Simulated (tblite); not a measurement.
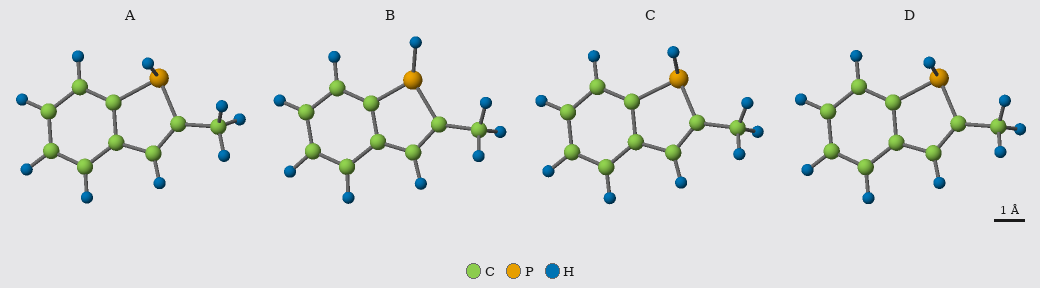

4 geometries from one relaxation of C9H9P, in shuffled order. Style: ball-and-stick. Shown at a tilt.

The calculation used GFN2-xTB geometry optimisation, gas phase in tblite 0.8.0. 

Question: Order the frames from highest to lowest energy.

Answer: B, C, D, A. They are steps 0, 8, 27, 113, at +158.3 kJ/mol, +17.3 kJ/mol, +1.51 kJ/mol relative to the last. The energy falls by 158.3 kJ/mol in 113 geometry steps. The largest move after the best rigid fit is that of an H atom, 0.86 Å. By element the largest moves are H 0.86 Å, P 0.34 Å, C 0.16 Å. Some distances before and after: C–P 1.722 → 1.820 Å, C–C 1.355 → 1.444 Å, C–C 1.359 → 1.407 Å, H–P 1.445 → 1.401 Å. Bond angles that change, for instance: C–P–H 127.0° → 95.2°, C–P–H 127.5° → 95.8°, C–C–P 102.4° → 112.0°. Groups turn about C–C by about 25°.

Cost: the GFN2-xTB geometry optimisation behind this (19 atoms in its input) took 0.73 s (wall time) on one thread of Arm Neoverse V2, with a peak memory of 0.18 GiB. The host was shared with other jobs, which can slow a run.
